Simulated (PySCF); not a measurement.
# C9H10O2 (SMILES CCOC(=O)c1ccccc1): what the fields show

Input

```
{"job": {"xc": "KT2", "basis": "6-31G*", "kind": "nmr", "pop": true}, "charge": 0, "multiplicity": 1}
C      3.513027    -0.219353     0.455003
C      2.602665    -1.135404    -0.350917
O      1.230902    -0.927437    -0.019554
C      0.598695     0.069767    -0.654613
O      1.119920     0.763063    -1.494884
C     -0.811486     0.214904    -0.216980
C     -1.591103     1.196233    -0.824892
C     -2.908125     1.369540    -0.445100
C     -3.454094     0.565694     0.543180
C     -2.682179    -0.412892     1.149759
C     -1.363707    -0.591769     0.774367
H      3.314025     0.818462     0.198931
H      3.341472    -0.360150     1.519680
H      4.551165    -0.445444     0.228768
H      2.739866    -0.956590    -1.422638
H      2.795870    -2.185284    -0.119822
H     -1.143391     1.809953    -1.591906
H     -3.511188     2.130720    -0.917300
H     -4.483177     0.701902     0.842101
H     -3.111628    -1.038174     1.918610
H     -0.756449    -1.350797     1.241977
```

Launched as:

```sh
OMP_NUM_THREADS=1 python ens_run.py task.json out
```

Geometry: GFN2-xTB.

Computed with KT2/6-31G*, SCF density, gas phase, non-relativistic (PySCF 2.14.0).

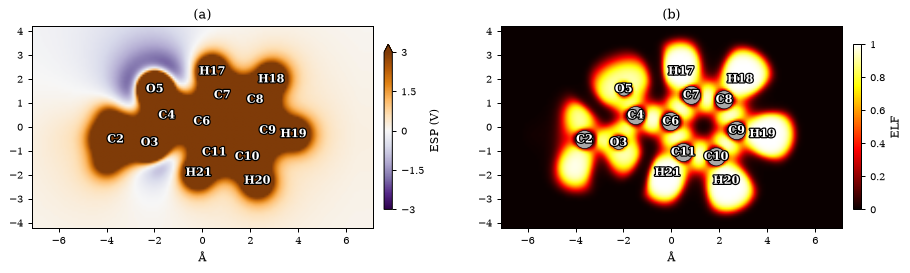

Figure 1. (a) molecular electrostatic potential; (b) ELF on the plane of atoms C6, C7 and C8. Grey discs cover the atomic cores in the ELF map.

### What does the map show?

The plane passes through C, O and H nuclei. C–O (1.21 Å): the ELF peaks at about 0.85 between the atoms (a short, multiple covalent bond). C–C (1.38 Å): the ELF peaks at about 0.95 between the atoms; a covalent bond. C–H (1.08 Å): the ELF climbs to about 1 towards the hydrogen, as it does in any bond to H: a covalent bond by its length. C–O (1.34 Å): the ELF peaks at about 0.85 between the atoms, as expected for a polar covalent bond. C–C (1.48 Å): the ELF peaks at about 0.95 between the atoms: a shared electron pair. The ELF also peaks beside O3 and O5, away from the bonds: lone-pair regions. In this plane, outside the dense part of the molecule, the potential is most negative (−1.9 V) near O5.

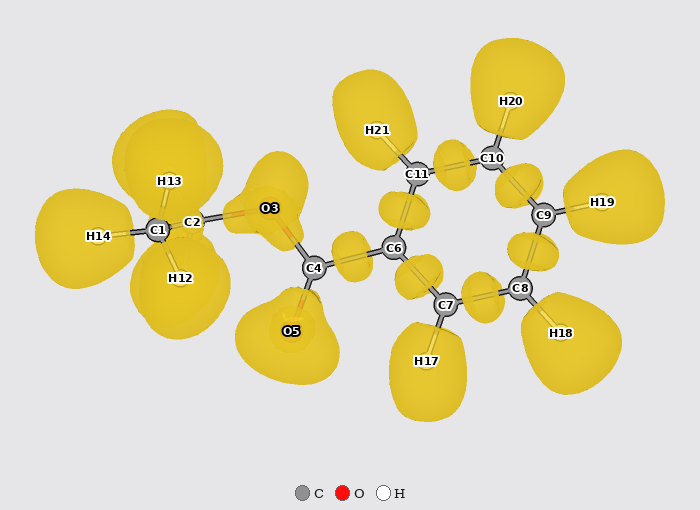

Figure 2. Isosurface of the ELF at 0.75 (yellow), seen across its widest extent. Only the valence region is drawn (cores and ρ < 0.01 e/Å³ removed).

### What do the ELF domains correspond to?

At this value the surface marks out eight regions between bonded C–C atoms (shared pairs), ten regions around hydrogen nuclei and two regions on O in which the atom's valence shell and bonds are merged.

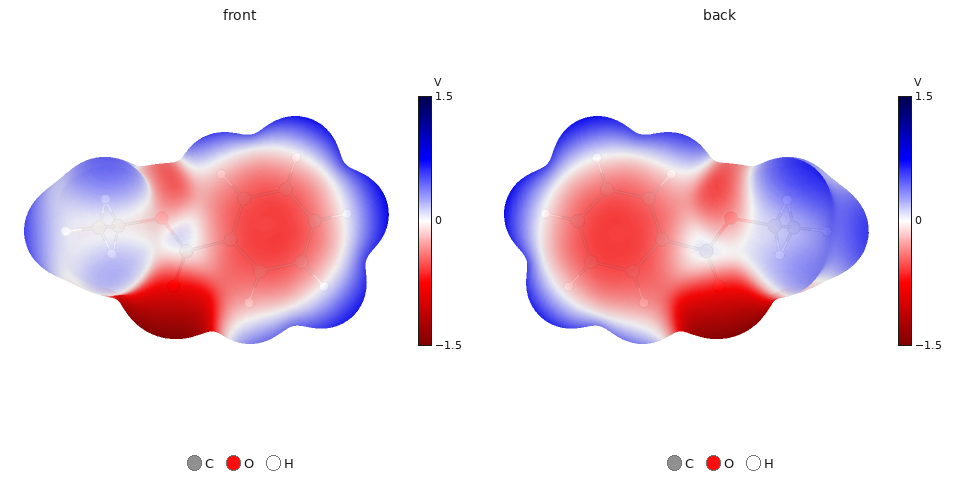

Figure 3. The electrostatic potential painted on the density surface at 0.001 e/bohr³, seen from the front and from behind; red is negative and blue positive.

### Describe the electrostatic potential map.

The most negative region (about −1.4 V) lies over O5, the most positive (about +0.7 V) over H18, H19 and H20. O5 is a likely acceptor of a hydrogen bond.

### How polar is the molecule by this calculation?

Its dipole moment is 1.78 D.

The KT2/6-31G* NMR shielding run behind this (21 atoms in its input) needed 64 s on one thread of Arm Neoverse V1, with a peak memory of 0.79 GiB. The host was shared with other jobs, which can slow a run.
